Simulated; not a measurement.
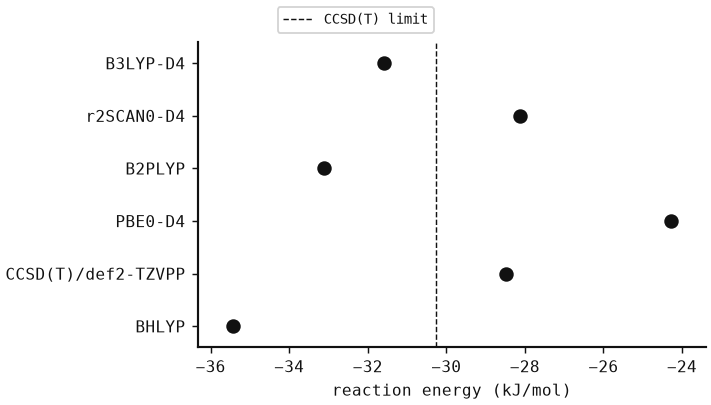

Electronic reaction energy of SnSi₂H₈ ([SiH3][SnH2][SiH3]) + H₂S (S) → SnSiH₆S ([SiH3][SnH2][SH]) + SiH₄ ([SiH4]) (SMILES in brackets) at several levels (functionals in def2-TZVPP unless a basis is named), isolated molecules at PBE0-D4 triple-zeta geometries, minima by their frequencies, no zero-point or thermal terms. The line is frozen-core CCSD(T) at the basis limit (MP2 extrapolated from triple and quadruple zeta, plus CCSD(T) less MP2 in a smaller set). B2PLYP holds a correlation term that converges slowly with the basis, so part of the distance to the limit is basis error. No dispersion term is added to B2PLYP and BHLYP. The distance of CCSD(T)/def2-TZVPP to the limit includes basis error. Core potentials past Kr.

> Which level comes closest to the line (CCSD(T) limit), and which misses most?

Closest B3LYP-D4 (−31.6 kJ/mol), against −30.3 kJ/mol; farthest PBE0-D4 (−24.3 kJ/mol).

> What range do the values span, the line included?

From −35.4 kJ/mol (BHLYP) to −24.3 kJ/mol (PBE0-D4).

Caveats: outer-core shells are correlated without core-valence functions, which makes the correlated values less sure; spin-orbit coupling is left out, and with Sn it can shift these values.
